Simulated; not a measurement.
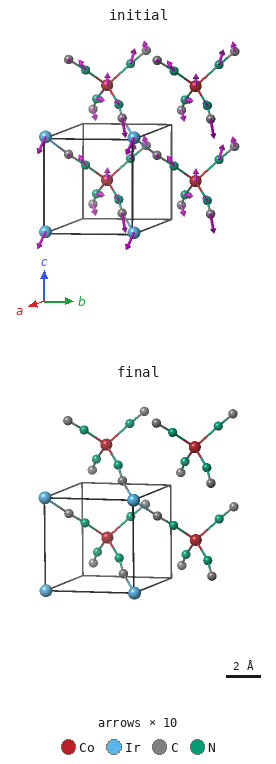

The structure of crystalline CoIrC4N4 (a generated structure, set up in P1) (coarse preliminary run) before (top) and after (bottom) a relaxation, at one scale. The purple arrows give the displacements (the part carried along by the change of the cell is left out), 10 times their true length.

A ball-and-stick model of the cell of the calculation, repeated 1 × 2 × 2 with one cell outlined, seen slightly off an axis.

Level of theory: DFT PBE, scalar-relativistic, plane waves, PAW.

Input file:
```yaml
crystal:
  lattice:
    - [5.8225104667, -0.0819317346, -0.0049679197]
    - [-0.0819317346, 5.7485516009, 0.1581159573]
    - [-0.0049679197, 0.1581159573, 5.7871719125]
  atoms:
    - { symbol: Co, position: [0.5054457899, 0.4944490267, 0.4907250124], spin: -2.1 }
    - { symbol: Ir, position: [-0.0129227735, 0.0109945693, 0.0174913678], spin: 0.69 }
    - { symbol: C, position: [0.1977779641, 0.1993044883, 0.186219057] }
    - { symbol: C, position: [0.1928255422, 0.7987121489, 0.8094043015] }
    - { symbol: C, position: [0.8091730211, 0.193077221, 0.806784395] }
    - { symbol: C, position: [0.7908714828, 0.7907117027, 0.1920516624] }
    - { symbol: "N", position: [0.3133736937, 0.2906626815, 0.3139672074] }
    - { symbol: "N", position: [0.3310712013, 0.683150628, 0.6908658815] }
    - { symbol: "N", position: [0.6826189629, 0.3301062624, 0.6759869345] }
    - { symbol: "N", position: [0.6897651155, 0.7088312712, 0.3165041806] }
basis:
  ecutwfc: 420
kpoints:
  mp_grid: { grid: [4, 4, 4] }
hamiltonian:
  xc: pbe
scf:
  occupations: { method: gaussian, width: 0.2 }
  lower_state_search: "off"
output:
  forces: true
  stress: true
  eigenvalues: true
  populations: true
magnetization:
  spin_polarized: true
relax:
  adjacent_minimum: "off"
  f_tol: 0.025
  max_steps: 60
  cell: { stress_tol: 0.25 }
```

Launched with:
```bash
dft run input.yaml --threads 1 --pin off --max-ram 2560MiB --backend cpu --events-out ev --progress --plain --runs-dir out
```

Question: What changed between the two?

Answer: The run was cut off at its time limit before the relaxation converged, so the last structure is only a point on the way. Ir2 moves most relative to the cell: 0.13 Å roughly along [3 −1 −3]. Largest moves by element: Ir 0.13 Å, C 0.12 Å, N 0.11 Å, Co 0.08 Å. The volume changes by −0.9 %, with a 5.823 → 5.852 Å (+0.5 %), b 5.751 → 5.793 Å (+0.7 %), c 5.789 → 5.662 Å (−2.2 %), α 86.9° → 88.3°, β 90.1° → 90.0°, γ 91.6° → 89.6°. Near-neighbour distances that change, for instance: Ir2–C4 2.151 → 1.962 Å, C6–N10 1.018 → 1.197 Å, C4–N8 1.282 → 1.193 Å, C5–N9 1.305 → 1.224 Å. Bond angles that change, for instance: C4–Ir2–C5 105.8° → 112.4°, C5–Ir2–C6 109.9° → 105.3°, N7–Co1–N10 115.4° → 111.4°. The space group stays P1 (No. 1). After 1 geometry step the energy has fallen by 344 meV per atom. Largest force component: 19 eV/Å at the start, 2.6 eV/Å at the end. The pressure goes from 4.48 to −1.65 GPa. The run took 9.1 min on 1 thread of Intel(R) Xeon(R) Processor @ 2.50GHz (Skylake/Cascade Lake), on a shared host, peak memory 0.76 GiB.
